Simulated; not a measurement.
# Cd$_{2}$Au: geometry relaxation (part 1 of 2)

Cd$_{2}$Au (6 atoms in the cell), computed with DFT PBE, scalar-relativistic, plane waves, PAW, no spin polarisation.

The structure was made by swapping elements on the sites of another compound; it need not be a known phase. It belongs to a series of runs on one base structure; here: rutile type (P4_2/mnm, No. 136). Figures and captions count atoms from 1; the log counts them from 0 in places.

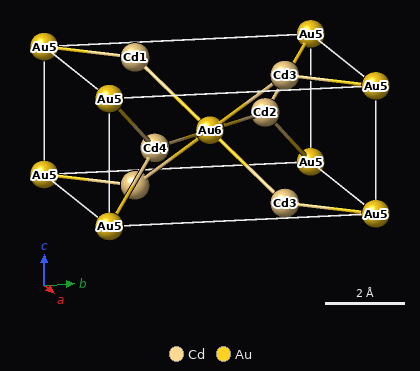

Figure 1. The starting structure (ball-and-stick view of the cell of the calculation, seen slightly off an axis; atoms are numbered from 1 in the order of the input).

### Input
```yaml
crystal:
  lattice:
    - [7.0105461429, 0.0, 0.0]
    - [0.0, 7.0105461429, 0.0]
    - [0.0, 0.0, 3.3317858782]
  atoms:
    - { symbol: Cd, position: [0.2741725114, 0.2741725114, 0.0] }
    - { symbol: Cd, position: [0.2258274886, 0.7741725114, 0.5] }
    - { symbol: Cd, position: [0.7258274886, 0.7258274886, 0.0] }
    - { symbol: Cd, position: [0.7741725114, 0.2258274886, 0.5] }
    - { symbol: Au, position: [0.0, 0.0, 0.0] }
    - { symbol: Au, position: [0.5, 0.5, 0.5] }
basis:
  ecutwfc: 420
kpoints:
  mp_grid: { grid: [4, 4, 6] }
hamiltonian:
  xc: pbe
scf:
  occupations: { method: gaussian, width: 0.1 }
  lower_state_search: "off"
output:
  forces: true
  stress: true
  eigenvalues: true
relax:
  adjacent_minimum: "off"
  f_tol: 0.04
  max_steps: 70
  cell: { stress_tol: 0.4 }
```

Hardware: 1 thread of Intel Xeon (Sapphire Rapids), 192 GiB of memory available, shared host.

Launched with:
```bash
dft run input.yaml --threads 1 --pin off --max-ram 2560MiB --backend cpu --events-out ev --progress --plain --runs-dir out
```

### Output
```
Engine: dft, x86_64-unknown-linux-gnu
Pseudopotentials: kind: paw
Pseudopotential: Cd, paw, valence charge 20, recommended cutoff 420 eV (normal), Cd.paw
Pseudopotential: Au, paw, valence charge 19, recommended cutoff 420 eV (normal), Au.paw
Functional definition: PBE
  parameter kappa = 0.804
  parameter beta = 0.06672455060314922
  exchange = pbe_x(kappa = kappa, mu = beta*pi^2/3)
  correlation = pbe_c(beta = beta)
Crystal: 6 atoms, lattice volume = 163.750 Å³
Basis set: ecut = 420 eV, 3231 PW (Γ), exchange–correlation on 96×96×48 points (8 copies of the dense FFT grid, shifted against one another)
Bands: 71, of which v1, the nominal top of the filled ones, is band 59 counted from 1 (58 counted from 0)
Symmetry: 16 space group operations
Space group: P42/mnm (ITA 136), of the structure as read, at distance tolerance 5.5e-5 Å
k-points: 24 of 96
Non-local potential: Cd, projectors of the file, l = 0: 3, l = 1: 2, l = 2: 2, l = 3: 1
Non-local potential: Au, projectors of the file, l = 0: 3, l = 1: 2, l = 2: 2, l = 3: 1
PAW form: soft (Blöchl's): semilocal exchange-correlation on the pseudo side does not see the compensation charge
PAW one-centre angular grid: Cd, 590 points (default); XC on 64 Gauss nodes
PAW one-centre angular grid: Au, 590 points (default); XC on 64 Gauss nodes
Initial density: superposition of atomic densities (neutral atoms: chi_scale 0, normalization atom), corrected by the library's trained network
Initial wavefunctions: pseudopotential atomic-orbital guess
Functional: x = pbe(κ = 0.804, μ = 0.2195149727645171), c = pbe(β = 0.06672455060314922)
SCF iter   1: F=—  HF=-59316.521320 eV  |F-HF|=—  |Δ(HF+E_count)|=         —  Δρ=1.37e-3  dr2=1.51e-3  ethr=1.77e-3  ⟨swp⟩=5.4  Hψ=5683  notcnv=0  defer=31
preconditioner: auto → LDOS  [metal: Δε(μ)=0.077 eV  Ē_g=10.977 eV  σ=0.100 eV  W_gap=0.41  n_scr=42 (ndim 8)  ℏωp=24.3 eV  f_vac=0.140  D(μ)=3.13/eV (n_scr^D=12)  β→1.0]
SCF iter   2: F=—  HF=-59316.525304 eV  |F-HF|=—  |Δ(HF+E_count)|=   3.98e-3  Δρ=6.64e-4  dr2=5.36e-4  ethr=1.28e-6  ⟨swp⟩=2.7  Hψ=3538  notcnv=0  defer=36
SCF iter   3: F=—  HF=-59316.525196 eV  |F-HF|=—  |Δ(HF+E_count)|=   1.08e-4  Δρ=3.83e-4  dr2=1.66e-4  ethr=4.55e-7  ⟨swp⟩=2.0  Hψ=2957  notcnv=0  defer=36
SCF iter   4: F=—  HF=-59316.525154 eV  |F-HF|=—  |Δ(HF+E_count)|=   4.16e-5  Δρ=1.25e-4  dr2=2.02e-5  ethr=1.40e-7  ⟨swp⟩=2.0  Hψ=2106  notcnv=0  defer=36
SCF iter   5: F=—  HF=-59316.525167 eV  |F-HF|=—  |Δ(HF+E_count)|=   1.32e-5  Δρ=3.34e-5  dr2=1.38e-6  ethr=1.71e-8  ⟨swp⟩=2.0  Hψ=2405  notcnv=0  defer=36
SCF iter   6: F=-59316.525167 eV  HF=-59316.525167 eV  |F-HF|=3.68e-8  |Δ(HF+E_count)|=   3.24e-7  Δρ=6.07e-6  dr2=6.80e-8  ethr=8.47e-11  ⟨swp⟩=8.8  Hψ=8283  notcnv=0
SCF 1 converged in 6 iterations: F = -59316.525167 eV  dr2 = 6.80e-8
  greatest PAW one-centre occupation: 1.000 electrons in one spin orbital (limit 2), on the Au atom at site 5 (counted from 0), in its partial waves of l = 0
relax step   1: F+E_penalty+E_count = -59316.52516707 eV  Δ(F+E_penalty+E_count) = +0.000e0 eV  max|allowed force component| = 2.373e-2 eV/Å  Δτ_max = 0.0000 Å  P = +0.133 GPa  Ω = 163.750 Å³  (6 SCF iters, dr2 threshold 1.00e-7 eV, accepted)
Crystal: 6 atoms, lattice volume = 162.827 Å³
Basis set: ecut = 420 eV, 3143 PW (Γ), exchange–correlation on 96×96×48 points (8 copies of the dense FFT grid, shifted against one another)
Initial density: handed on by an earlier stage of this run
Initial wavefunctions: those handed on with the density
iter 1 solved again at ethr=4.66e-6 eV; its pass at ethr=3.10e-3 eV (dr2=5.49e-3 eV) is discarded
SCF iter   1: F=—  HF=-59316.581110 eV  |F-HF|=—  |Δ(HF+E_count)|=         —  Δρ=2.43e-3  dr2=5.12e-3  ethr=4.66e-6  ⟨swp⟩=2.0  Hψ=8184  notcnv=0
preconditioner: auto → LDOS  [insulator: Δε(μ)=0.114 eV  Ē_g=11.011 eV  σ=0.100 eV  W_gap=0.57  n_scr=42 (ndim 8)  ℏωp=24.3 eV  f_vac=0.141  D(μ)=2.83/eV (n_scr^D=12)  ε∞_Penn≈5.9  β→1.0]
SCF iter   2: F=—  HF=-59316.580941 eV  |F-HF|=—  |Δ(HF+E_count)|=   1.70e-4  Δρ=7.82e-4  dr2=9.37e-4  ethr=4.34e-6  ⟨swp⟩=2.0  Hψ=2545  notcnv=0
SCF iter   3: F=—  HF=-59316.580782 eV  |F-HF|=—  |Δ(HF+E_count)|=   1.59e-4  Δρ=4.44e-4  dr2=3.09e-4  ethr=7.94e-7  ⟨swp⟩=2.0  Hψ=2980  notcnv=0
SCF iter   4: F=—  HF=-59316.580660 eV  |F-HF|=—  |Δ(HF+E_count)|=   1.22e-4  Δρ=1.71e-4  dr2=3.85e-5  ethr=2.62e-7  ⟨swp⟩=2.0  Hψ=2506  notcnv=0
SCF iter   5: F=—  HF=-59316.580650 eV  |F-HF|=—  |Δ(HF+E_count)|=   1.07e-5  Δρ=6.28e-5  dr2=4.96e-6  ethr=3.26e-8  ⟨swp⟩=2.0  Hψ=2522  notcnv=0
SCF iter   6: F=-59316.580648 eV  HF=-59316.580648 eV  |F-HF|=1.21e-8  |Δ(HF+E_count)|=   1.53e-6  Δρ=8.18e-6  dr2=1.04e-7  ethr=5.08e-10  ⟨swp⟩=3.6  Hψ=6302  notcnv=0
SCF 2 converged in 6 iterations: F = -59316.580648 eV  dr2 = 1.04e-7
relax step   2: F+E_penalty+E_count = -59316.58064817 eV  Δ(F+E_penalty+E_count) = -5.548e-2 eV  max|allowed force component| = 1.600e-2 eV/Å  Δτ_max = 0.0251 Å  P = -0.040 GPa  Ω = 162.827 Å³  energy of the carried Pulay correction = +2.071e-4 eV  (6 SCF iters, dr2 threshold 6.00e-7 eV, accepted)
Crystal: 6 atoms, lattice volume = 159.882 Å³
Basis set: ecut = 420 eV, 3083 PW (Γ), exchange–correlation on 96×96×48 points (8 copies of the dense FFT grid, shifted against one another)
iter 1 solved again at ethr=1.88e-5 eV; its pass at ethr=3.10e-3 eV (dr2=2.22e-2 eV) is discarded
SCF iter   1: F=—  HF=-59316.622488 eV  |F-HF|=—  |Δ(HF+E_count)|=         —  Δρ=3.50e-3  dr2=2.09e-2  ethr=1.88e-5  ⟨swp⟩=2.3  Hψ=8256  notcnv=0
preconditioner: auto → LDOS  [insulator: Δε(μ)=0.149 eV  Ē_g=11.111 eV  σ=0.100 eV  W_gap=0.61  n_scr=42 (ndim 8)  ℏωp=24.6 eV  f_vac=0.148  D(μ)=0.81/eV (n_scr^D=4)  ε∞_Penn≈5.9  β→1.0]
SCF iter   2: F=—  HF=-59316.625700 eV  |F-HF|=—  |Δ(HF+E_count)|=   3.21e-3  Δρ=3.39e-3  dr2=2.81e-2  ethr=1.77e-5  ⟨swp⟩=2.0  Hψ=2747  notcnv=0
SCF iter   3: F=—  HF=-59316.618772 eV  |F-HF|=—  |Δ(HF+E_count)|=   6.93e-3  Δρ=7.83e-4  dr2=1.21e-3  ethr=1.77e-5  ⟨swp⟩=2.0  Hψ=2862  notcnv=0
SCF iter   4: F=—  HF=-59316.618515 eV  |F-HF|=—  |Δ(HF+E_count)|=   2.57e-4  Δρ=1.51e-4  dr2=2.50e-5  ethr=1.02e-6  ⟨swp⟩=2.0  Hψ=2050  notcnv=0
SCF iter   5: F=—  HF=-59316.618489 eV  |F-HF|=—  |Δ(HF+E_count)|=   2.59e-5  Δρ=5.90e-5  dr2=4.03e-6  ethr=2.12e-8  ⟨swp⟩=2.0  Hψ=2833  notcnv=0
SCF iter   6: F=-59316.618488 eV  HF=-59316.618488 eV  |F-HF|=1.42e-7  |Δ(HF+E_count)|=   6.82e-7  Δρ=1.10e-5  dr2=1.15e-7  ethr=5.08e-10  ⟨swp⟩=7.3  Hψ=7892  notcnv=0
SCF 3 converged in 6 iterations: F = -59316.618488 eV  dr2 = 1.15e-7
relax step   3: F+E_penalty+E_count = -59316.61848833 eV  Δ(F+E_penalty+E_count) = -3.784e-2 eV  max|allowed force component| = 5.842e-2 eV/Å  Δτ_max = 0.0140 Å  P = +0.256 GPa  Ω = 159.882 Å³  energy of the carried Pulay correction = +1.019e-3 eV  (6 SCF iters, dr2 threshold 6.00e-7 eV, accepted)
Crystal: 6 atoms, lattice volume = 161.454 Å³
Basis set: ecut = 420 eV, 3115 PW (Γ), exchange–correlation on 96×96×48 points (8 copies of the dense FFT grid, shifted against one another)
iter 1 solved again at ethr=4.02e-6 eV; its pass at ethr=3.10e-3 eV (dr2=4.74e-3 eV) is discarded
SCF iter   1: F=—  HF=-59316.620943 eV  |F-HF|=—  |Δ(HF+E_count)|=         —  Δρ=1.34e-3  dr2=4.78e-3  ethr=4.02e-6  ⟨swp⟩=2.0  Hψ=7958  notcnv=0
preconditioner: auto → LDOS  [insulator: Δε(μ)=0.133 eV  Ē_g=11.071 eV  σ=0.100 eV  W_gap=0.58  n_scr=42 (ndim 8)  ℏωp=24.5 eV  f_vac=0.147  D(μ)=0.94/eV (n_scr^D=4)  ε∞_Penn≈5.9  β→1.0]
SCF iter   2: F=—  HF=-59316.621659 eV  |F-HF|=—  |Δ(HF+E_count)|=   7.15e-4  Δρ=1.76e-3  dr2=7.40e-3  ethr=4.02e-6  ⟨swp⟩=2.0  Hψ=2694  notcnv=0
SCF iter   3: F=—  HF=-59316.619776 eV  |F-HF|=—  |Δ(HF+E_count)|=   1.88e-3  Δρ=1.57e-4  dr2=3.85e-5  ethr=4.02e-6  ⟨swp⟩=2.0  Hψ=2559  notcnv=0
SCF iter   4: F=—  HF=-59316.619695 eV  |F-HF|=—  |Δ(HF+E_count)|=   8.14e-5  Δρ=5.30e-5  dr2=3.78e-6  ethr=3.26e-8  ⟨swp⟩=2.1  Hψ=2800  notcnv=0
SCF iter   5: F=-59316.619695 eV  HF=-59316.619695 eV  |F-HF|=1.74e-7  |Δ(HF+E_count)|=   1.09e-7  Δρ=1.74e-5  dr2=3.62e-7  ethr=5.08e-10  ⟨swp⟩=7.7  Hψ=7814  notcnv=0
SCF 4 converged in 5 iterations: F = -59316.619695 eV  dr2 = 3.62e-7
relax step   4: F+E_penalty+E_count = -59316.61969473 eV  Δ(F+E_penalty+E_count) = -1.206e-3 eV  max|allowed force component| = 1.558e-2 eV/Å  Δτ_max = 0.0053 Å  P = -0.190 GPa  Ω = 161.454 Å³  energy of the carried Pulay correction = +5.545e-4 eV  (5 SCF iters, dr2 threshold 6.00e-7 eV, accepted)
Crystal: 6 atoms, lattice volume = 160.418 Å³
Basis set: ecut = 420 eV, 3091 PW (Γ), exchange–correlation on 96×96×48 points (8 copies of the dense FFT grid, shifted against one another)
iter 1 solved again at ethr=1.81e-6 eV; its pass at ethr=3.10e-3 eV (dr2=2.13e-3 eV) is discarded
SCF iter   1: F=—  HF=-59316.622966 eV  |F-HF|=—  |Δ(HF+E_count)|=         —  Δρ=8.05e-4  dr2=1.83e-3  ethr=1.81e-6  ⟨swp⟩=2.2  Hψ=8099  notcnv=0
preconditioner: auto → LDOS  [insulator: Δε(μ)=0.147 eV  Ē_g=11.097 eV  σ=0.100 eV  W_gap=0.62  n_scr=42 (ndim 8)  ℏωp=24.5 eV  f_vac=0.147  D(μ)=0.78/eV (n_scr^D=4)  ε∞_Penn≈5.9  β→1.0]
SCF iter   2: F=—  HF=-59316.623409 eV  |F-HF|=—  |Δ(HF+E_count)|=   4.43e-4  Δρ=1.16e-3  dr2=3.53e-3  ethr=1.55e-6  ⟨swp⟩=2.0  Hψ=2695  notcnv=0
SCF iter   3: F=—  HF=-59316.622556 eV  |F-HF|=—  |Δ(HF+E_count)|=   8.53e-4  Δρ=1.94e-4  dr2=9.63e-5  ethr=1.55e-6  ⟨swp⟩=2.0  Hψ=2044  notcnv=0
SCF iter   4: F=—  HF=-59316.622492 eV  |F-HF|=—  |Δ(HF+E_count)|=   6.40e-5  Δρ=3.97e-5  dr2=1.71e-6  ethr=8.16e-8  ⟨swp⟩=2.0  Hψ=2050  notcnv=0
SCF iter   5: F=-59316.622491 eV  HF=-59316.622492 eV  |F-HF|=2.49e-7  |Δ(HF+E_count)|=   1.29e-7  Δρ=1.71e-5  dr2=3.20e-7  ethr=5.08e-10  ⟨swp⟩=7.3  Hψ=7319  notcnv=0
SCF 5 converged in 5 iterations: F = -59316.622491 eV  dr2 = 3.20e-7
relax step   5: F+E_penalty+E_count = -59316.62249136 eV  Δ(F+E_penalty+E_count) = -2.797e-3 eV  max|allowed force component| = 8.230e-4 eV/Å  Δτ_max = 0.0022 Å  P = +0.059 GPa  Ω = 160.418 Å³  energy of the carried Pulay correction = +8.623e-4 eV  (5 SCF iters, dr2 threshold 6.00e-7 eV, accepted)
Basis set: ecut = 420 eV, 3091 PW (Γ), exchange–correlation on 100×100×48 points (8 copies of the dense FFT grid, shifted against one another)
Initial wavefunctions: pseudopotential atomic-orbital guess (no wavefunctions were taken with the density)
iter 1 solved again at ethr=5.32e-8 eV; its pass at ethr=3.10e-3 eV (dr2=6.27e-5 eV) is discarded
SCF iter   1: F=—  HF=-59316.621024 eV  |F-HF|=—  |Δ(HF+E_count)|=         —  Δρ=2.06e-4  dr2=6.31e-6  ethr=5.32e-8  ⟨swp⟩=3.1  Hψ=10078  notcnv=0
preconditioner: auto → LDOS  [insulator: Δε(μ)=0.145 eV  Ē_g=11.102 eV  σ=0.100 eV  W_gap=0.62  n_scr=42 (ndim 8)  ℏωp=24.5 eV  f_vac=0.149  D(μ)=0.76/eV (n_scr^D=4)  ε∞_Penn≈5.9  β→1.0]
SCF iter   2: F=—  HF=-59316.621673 eV  |F-HF|=—  |Δ(HF+E_count)|=   6.50e-4  Δρ=4.64e-5  dr2=2.39e-6  ethr=5.34e-9  ⟨swp⟩=2.0  Hψ=3069  notcnv=0
SCF iter   3: F=—  HF=-59316.621672 eV  |F-HF|=—  |Δ(HF+E_count)|=   1.18e-6  Δρ=2.88e-5  dr2=9.79e-7  ethr=2.03e-9  ⟨swp⟩=2.0  Hψ=3064  notcnv=0
SCF iter   4: F=—  HF=-59316.621672 eV  |F-HF|=—  |Δ(HF+E_count)|=   2.55e-7  Δρ=8.85e-6  dr2=8.86e-8  ethr=8.30e-10  ⟨swp⟩=2.0  Hψ=2184  notcnv=0
SCF iter   5: F=—  HF=-59316.621672 eV  |F-HF|=—  |Δ(HF+E_count)|=   2.13e-8  Δρ=2.16e-6  dr2=8.49e-9  ethr=7.51e-11  ⟨swp⟩=2.3  Hψ=2743  notcnv=0
SCF iter   6: F=-59316.621672 eV  HF=-59316.621672 eV  |F-HF|=2.62e-10  |Δ(HF+E_count)|=  4.07e-10  Δρ=2.69e-7  dr2=1.62e-10  ethr=3.25e-12  ⟨swp⟩=4.9  Hψ=5835  notcnv=0
SCF 6 converged in 6 iterations: F = -59316.621672 eV  dr2 = 1.62e-10
relax step   6: F+E_penalty+E_count = -59316.62167224 eV  Δ(F+E_penalty+E_count) = +8.191e-4 eV  max|allowed force component| = 8.918e-4 eV/Å  Δτ_max = 0.0000 Å  P = +0.049 GPa  Ω = 160.418 Å³  stress off target by 9.30e-2 GPa  SCF on the basis re-selected at this cell (its energy is not comparable with the rows above)  (6 SCF iters)
```

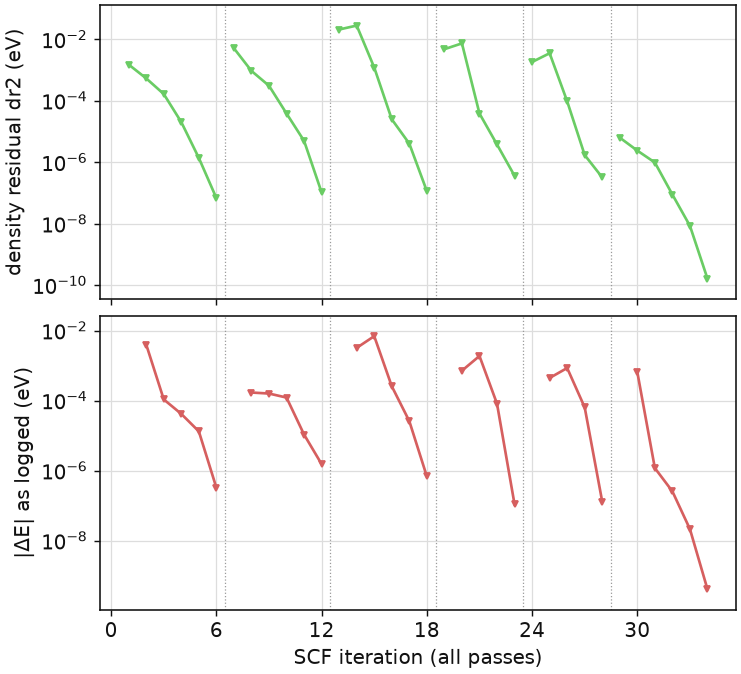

Figure 2. Convergence of the self-consistent field: density residual dr2 and size of the energy change against the SCF iteration. The dotted lines part the SCF passes of the relaxation: geometry steps, rejected trials and re-solves on a re-selected basis. The 6 passes take 5 to 6 iterations each, 34 in all.

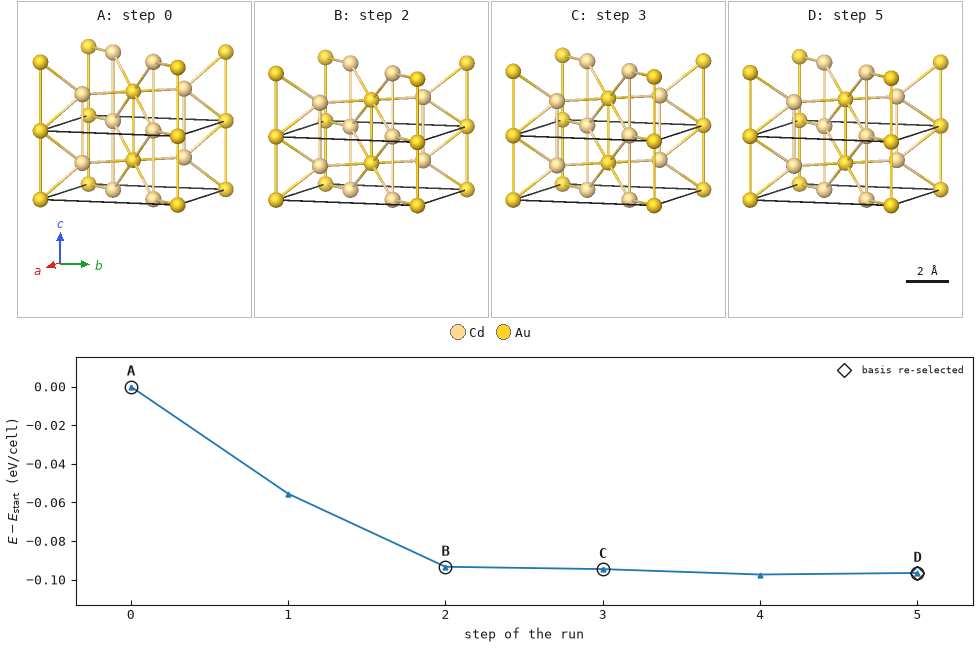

Figure 3. Frames of the relaxation (ball-and-stick view of the cell of the calculation, repeated 1 × 1 × 2, seen slightly off an axis) above the curves, on which the letters mark them (the first geometry is step 0 here and step 1 in the log).

Run time: the PBE cell relaxation behind this (6 atoms in its input) took 1.9 min of wall time on one thread of Intel Xeon Platinum 8488C (Sapphire Rapids). The machine was shared, so the time is rough. The program was a development build.
